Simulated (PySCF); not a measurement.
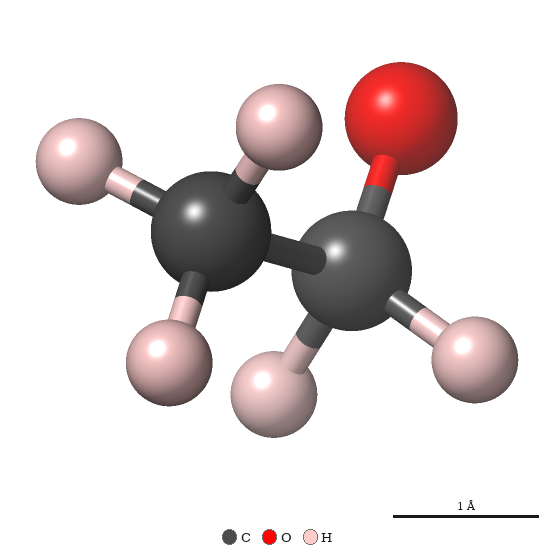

The species has charge −1 and is a spin singlet.

Which formula does it have?

C₂H₅O⁻, 8 atoms: 2 carbon, 5 hydrogen and 1 oxygen.

How many bonds of each kind are drawn?

5 C–H, 1 C–C, 1 C–O.

Which point group does it belong to?

Cs.

How many sets of symmetry-equivalent atoms are there?

6: 1 C, 1 C, 1 O, 2 H, 1 H, 2 H.

The parts below concern this one geometry. Atoms keep their numbers from picture to picture. Computed geometry: PBE0-D3(BJ)/def2-SVP optimisation. No frequency run is at hand to confirm it as a minimum.

### Charges

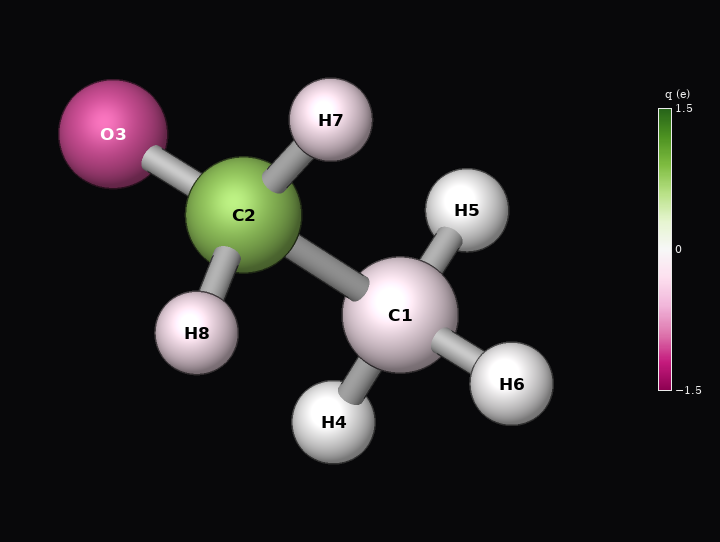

Atoms are coloured by their ESP-fitted charges. No frequency run is at hand to confirm it as a minimum. Properties computed with PBE0/pcSseg-1 in chloroform (IEF-PCM) (PySCF 2.14.0).

Which atom carries the highest charge (most positive or least negative)?

C2 (0.76 e).

And the lowest?

O3 (−1.02 e).

Give the ESP-fitted charges atom by atom.

| atom | value (e) |
| --- | --- |
| C1 | −0.22 |
| C2 | 0.76 |
| O3 | −1.02 |
| H4 | 0.00 |
| H5 | 0.00 |
| H6 | −0.01 |
| H7 | −0.25 |
| H8 | −0.25 |

### NMR shielding

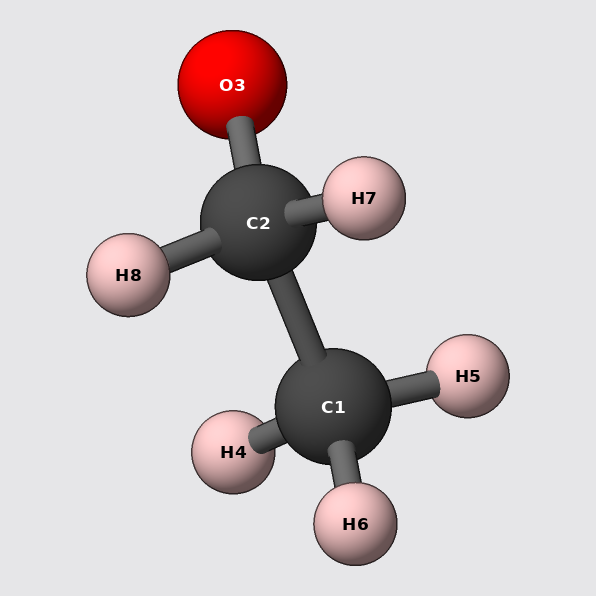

No frequency run is at hand to confirm it as a minimum. Level of theory: GIAO PBE0/pcSseg-1 NMR shielding, non-relativistic, IEF-PCM dichloromethane (PySCF 2.14.0). Principal shieldings σ11 ≤ σ22 ≤ σ33, span Ω = σ33 − σ11, skew κ = 3(σiso − σ22)/Ω.

Give the shielding tensors of the O atoms.

```tsv
atom	σ11	σ22	σ33	σiso	Ω	κ
O3	132.9	286.2	301.2	240.1	168.4	−0.82
```

Shieldings and span in ppm.

### Levels of theory compared

No frequency run is at hand to confirm it as a minimum. Program: PySCF 2.14.0.

Tabulate HOMO energy (eV) at these levels: CAM-B3LYP/def2-SVPD; CAM-B3LYP/def2-SVPD in chloroform (IEF-PCM); CAM-B3LYP/def2-SVPD in dichloromethane (IEF-PCM); PBE0/pcSseg-1 in chloroform (IEF-PCM); PBE0/pcSseg-1 in dichloromethane (IEF-PCM).

```
                                           level  HOMO energy (eV)
                             CAM-B3LYP/def2-SVPD             −1.07
     CAM-B3LYP/def2-SVPD in chloroform (IEF-PCM)             −5.43
CAM-B3LYP/def2-SVPD in dichloromethane (IEF-PCM)             −6.01
           PBE0/pcSseg-1 in chloroform (IEF-PCM)             −3.43
      PBE0/pcSseg-1 in dichloromethane (IEF-PCM)             −4.01
```

### Bond orders

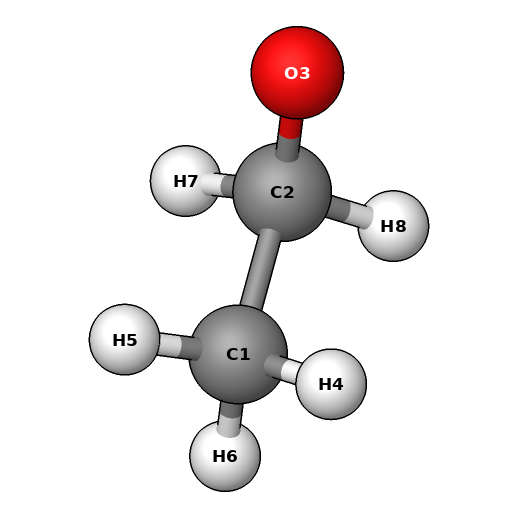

Every bond is drawn as one stick. No frequency run is at hand to confirm it as a minimum. Computed with PBE0/pcSseg-1 in chloroform (IEF-PCM) (PySCF 2.14.0).

Which bond has the highest Mayer bond order?

C2–O3, 1.44, at a length of 1.296 Å.

List the Mayer bond orders of C1–C2, C1–H4, C1–H6, C2–O3, C2–H7 (one bond of each equivalent set).

| bond | Mayer order | length (Å) |
| --- | --- | --- |
| C1–C2 | 0.95 | 1.560 |
| C1–H4 | 0.97 | 1.106 |
| C1–H6 | 0.96 | 1.112 |
| C2–O3 | 1.44 | 1.296 |
| C2–H7 | 0.88 | 1.169 |

Wall time of the runs with 8 atoms in the input: PBE0/pcSseg-1 NMR shielding (2 runs), 3.4 to 4.7 s each; TDDFT CAM-B3LYP/def2-SVPD (3 runs), 5.3 to 6.9 s each; PBE0-D3(BJ)/def2-SVP geometry optimisation, 12 s. They ran on one thread (processor not recorded). This isn't a like-for-like benchmark.
